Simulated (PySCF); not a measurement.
## Geometry relaxation of C$_{4}$H$_{7}$Al

- system: C$_{4}$H$_{7}$Al
- method: PBE0-D3(BJ)/def2-SVP geometry optimisation, gas phase (PySCF 2.14.0)

It belongs to a series of runs on one base structure; here: constitutional isomer.

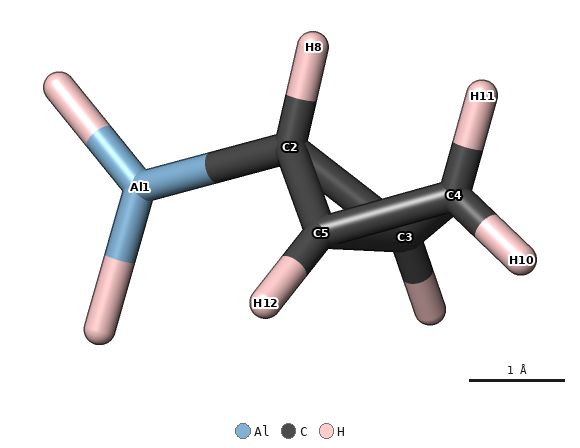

**Figure 1.** The input geometry (stick view, seen at a tilt; atoms are numbered from 1 in the order of the input). Sticks mark near contacts.

The input
```
{"job": {"xc": "PBE0", "basis": "def2-SVP", "d3": "d3bj", "grid": 1, "shake": 0.01, "kind": "geom"}, "charge": 0, "multiplicity": 1}
Al     2.169100    -0.440950    -0.640880
C      0.421280    -0.416120     0.329950
C     -0.880200    -0.276190    -0.468930
C     -1.680440     0.219920     0.661190
C     -0.400920     0.854630     0.351290
H      3.359390    -1.261530    -0.200830
H      2.365140     0.442980    -1.920210
H      0.338120    -1.022030     1.235290
H     -1.070040    -0.373170    -1.485990
H     -2.620740     0.762300     0.430730
H     -1.814700    -0.395530     1.566310
H     -0.146300     1.877410     0.133040
```

The first line tells a small driver script what to run in PySCF; the rest is the geometry in Å.

Run on 1 CPU thread, shared host.

Command:
```bash
OMP_NUM_THREADS=1 python <driver script> task.json out
```

What the program printed
```
step   0  E = -398.47190346  max force = 0.045763
step   1  E = -398.47847889  max force = 0.008739
step   2  E = -398.47922217  max force = 0.002270
step   3  E = -398.47936210  max force = 0.002222
step   4  E = -398.47944010  max force = 0.001434
step   5  E = -398.47947497  max force = 0.000532
step   6  E = -398.47947965  max force = 0.000332
optimisation converged
```

Trajectory as extended XYZ (Å, eV, eV/Å), 7 frames, from step=0 to step=6
```
12
Properties=species:S:1:pos:R:3:forces:R:3 step=0 energy=-10842.97278
Al    2.1691   -0.4410   -0.6409   -1.3932   0.5176   0.1508
C     0.4213   -0.4161    0.3300    0.5225   0.3731  -1.0941
C    -0.8802   -0.2762   -0.4689    1.4753   0.2165   2.3532
C    -1.6804    0.2199    0.6612   -2.2362   0.1609   0.5288
C    -0.4009    0.8546    0.3513    0.5588  -0.7337  -0.0930
H     3.3594   -1.2615   -0.2008    0.9039  -0.7536   0.4840
H     2.3651    0.4430   -1.9202   -0.0820   0.2572  -0.3247
H     0.3381   -1.0220    1.2353   -0.0386  -0.2594   0.2866
H    -1.0700   -0.3732   -1.4860   -0.4226  -0.1173  -2.0117
H    -2.6207    0.7623    0.4307    0.3725  -0.0096  -0.0674
H    -1.8147   -0.3955    1.5663    0.2568  -0.0707   0.0184
H    -0.1463    1.8774    0.1330    0.0827   0.4190  -0.2310
12
Properties=species:S:1:pos:R:3:forces:R:3 step=1 energy=-10843.15171
Al    2.0185   -0.5890   -0.8350    0.3861  -0.0543   0.1829
C     0.4844   -0.3892    0.3519   -0.1545  -0.1471   0.0770
C    -0.8455   -0.2156   -0.3535   -0.1235  -0.0509  -0.4494
C    -1.6454    0.3250    0.7852    0.3509  -0.0359  -0.0477
C    -0.3009    0.8924    0.4294   -0.0599   0.0567   0.0003
H     3.2607   -1.5302   -0.3922   -0.2814   0.1884  -0.1653
H     2.0225    0.2077   -2.2248   -0.0034  -0.0908   0.0873
H     0.4460   -1.0114    1.2681    0.0541   0.0290  -0.1147
H    -1.0818   -0.2889   -1.4284    0.0369   0.0899   0.4492
H    -2.5191    0.9328    0.5403   -0.1374   0.0725  -0.0211
H    -1.7373   -0.2799    1.6975   -0.0395  -0.0166   0.0646
H    -0.0297    1.9100    0.1473   -0.0285  -0.0410  -0.0631
12
Properties=species:S:1:pos:R:3:forces:R:3 step=2 energy=-10843.17194
Al    2.0406   -0.5816   -0.8071    0.0729  -0.0150   0.0249
C     0.4709   -0.4053    0.3375   -0.0920  -0.0917  -0.0950
C    -0.8656   -0.2216   -0.3596    0.0918  -0.0660  -0.0739
C    -1.6376    0.3304    0.7911    0.0444   0.0803  -0.0162
C    -0.3003    0.8861    0.4068   -0.0339   0.0129   0.1167
H     3.2679   -1.5220   -0.4081   -0.0722   0.0451  -0.0076
H     2.0488    0.2182   -2.1851    0.0162   0.0092  -0.0089
H     0.4304   -1.0269    1.2499    0.0194   0.0246   0.0117
H    -1.1203   -0.2894   -1.4190   -0.0120   0.0232   0.0828
H    -2.5161    0.9448    0.5579   -0.0098  -0.0191   0.0134
H    -1.7204   -0.2669    1.7117   -0.0180   0.0125   0.0001
H    -0.0259    1.8977    0.1097   -0.0068  -0.0160  -0.0480
12
Properties=species:S:1:pos:R:3:forces:R:3 step=3 energy=-10843.17574
Al    2.0466   -0.5745   -0.8079   -0.0377   0.0056   0.0026
C     0.4637   -0.4215    0.3227   -0.1019  -0.0442  -0.0940
C    -0.8780   -0.2308   -0.3579    0.0870  -0.0475   0.0334
C    -1.6344    0.3378    0.7968    0.0086   0.0337   0.0032
C    -0.2975    0.8768    0.3973   -0.0050   0.0513   0.1143
H     3.2555   -1.5159   -0.3931    0.0390  -0.0200   0.0128
H     2.0810    0.2398   -2.1768    0.0115   0.0156  -0.0027
H     0.4295   -1.0403    1.2365    0.0244   0.0163   0.0327
H    -1.1473   -0.2967   -1.4098   -0.0314   0.0080  -0.0555
H    -2.5112    0.9568    0.5675    0.0119  -0.0185   0.0049
H    -1.7169   -0.2509    1.7231   -0.0064   0.0025  -0.0053
H    -0.0186    1.8829    0.0874    0.0001  -0.0029  -0.0465
12
Properties=species:S:1:pos:R:3:forces:R:3 step=4 energy=-10843.17787
Al    2.0491   -0.5765   -0.8063   -0.0533   0.0236  -0.0113
C     0.4533   -0.4361    0.3088   -0.0373  -0.0250  -0.0602
C    -0.8903   -0.2372   -0.3576    0.0430  -0.0163   0.0566
C    -1.6304    0.3453    0.8022   -0.0290   0.0068  -0.0027
C    -0.2951    0.8712    0.3878    0.0164   0.0391   0.0737
H     3.2554   -1.5150   -0.3825    0.0495  -0.0344   0.0178
H     2.1079    0.2600   -2.1615    0.0051   0.0079  -0.0001
H     0.4254   -1.0483    1.2274    0.0149   0.0109   0.0245
H    -1.1742   -0.3016   -1.4056   -0.0199   0.0007  -0.0604
H    -2.5058    0.9671    0.5774    0.0041  -0.0011  -0.0013
H    -1.7108   -0.2369    1.7328    0.0054  -0.0049  -0.0048
H    -0.0120    1.8716    0.0628    0.0011  -0.0073  -0.0318
12
Properties=species:S:1:pos:R:3:forces:R:3 step=5 energy=-10843.17881
Al    2.0495   -0.5799   -0.8055   -0.0164   0.0104  -0.0058
C     0.4458   -0.4474    0.2993   -0.0054  -0.0046   0.0018
C    -0.8991   -0.2417   -0.3557   -0.0109   0.0005   0.0086
C    -1.6291    0.3528    0.8052   -0.0192  -0.0170  -0.0021
C    -0.2925    0.8672    0.3822    0.0200   0.0213   0.0274
H     3.2571   -1.5189   -0.3742    0.0124  -0.0124   0.0049
H     2.1265    0.2747   -2.1490    0.0001  -0.0009   0.0017
H     0.4243   -1.0529    1.2230    0.0028   0.0033   0.0043
H    -1.1930   -0.3054   -1.4024    0.0025   0.0016  -0.0170
H    -2.5022    0.9780    0.5811    0.0073   0.0040  -0.0025
H    -1.7097   -0.2248    1.7386    0.0084  -0.0024  -0.0027
H    -0.0051    1.8618    0.0432   -0.0015  -0.0038  -0.0186
12
Properties=species:S:1:pos:R:3:forces:R:3 step=6 energy=-10843.17894
Al    2.0481   -0.5818   -0.8042    0.0030  -0.0022   0.0015
C     0.4443   -0.4484    0.3001    0.0136   0.0034  -0.0018
C    -0.8994   -0.2414   -0.3559   -0.0134   0.0004   0.0037
C    -1.6288    0.3543    0.8044   -0.0171  -0.0009  -0.0083
C    -0.2915    0.8679    0.3816    0.0089  -0.0013   0.0168
H     3.2553   -1.5231   -0.3719   -0.0006  -0.0018  -0.0016
H     2.1275    0.2744   -2.1465   -0.0009  -0.0017   0.0014
H     0.4229   -1.0519    1.2252   -0.0023   0.0017  -0.0021
H    -1.1925   -0.3049   -1.4033    0.0062   0.0015   0.0015
H    -2.5009    0.9804    0.5796    0.0001   0.0042   0.0004
H    -1.7094   -0.2229    1.7380    0.0056  -0.0002  -0.0015
H    -0.0031    1.8609    0.0386   -0.0031  -0.0033  -0.0101
```

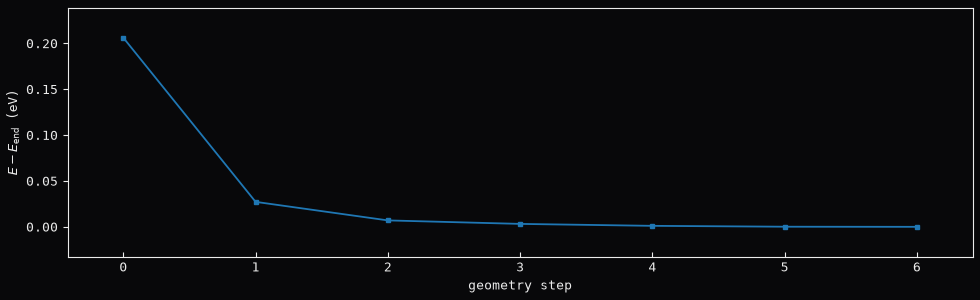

**Figure 2.** Progress of the relaxation, step by step (steps are counted from 0).

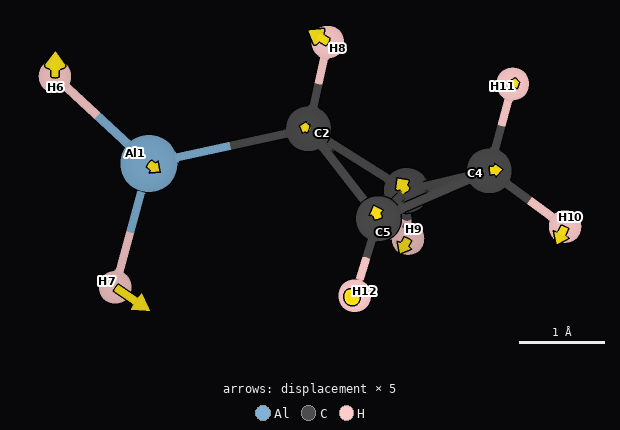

**Figure 3.** The starting structure with the displacements as yellow arrows, magnified 5 times (ball-and-stick view, seen at a tilt). The two geometries are laid on each other by the best rigid fit. The energy falls by 0.206 eV in 6 geometry steps. Largest force component: 2.4 eV/Å at the start, 0.017 eV/Å at the end. The largest move after the best rigid fit is that of H7, 0.11 Å. By element the largest moves are H 0.11 Å, C 0.04 Å, Al 0.04 Å. Distances before and after: Al1–H6 1.511 → 1.591 Å, C3–H9 1.039 → 1.090 Å, Al1–C2 2.000 → 1.952 Å, C4–C5 1.462 → 1.494 Å. Among the angles that change: H10–C4–H11 109.9° → 114.5°, H6–Al1–H7 116.4° → 120.6°, C3–C5–H12 133.8° → 129.9°. (Atoms are counted from 1 in the order of the input.)

Summary

| quantity | value |
| --- | --- |
| outcome | converged |
| total energy | −398.479480 hartree |
| dipole moment | 0.74 D |
| point group | Cs |
| wall time | 26 s |
| peak memory | 0.45 GiB |

Hardware: one thread of Arm Neoverse V1. The machine was shared with other jobs.
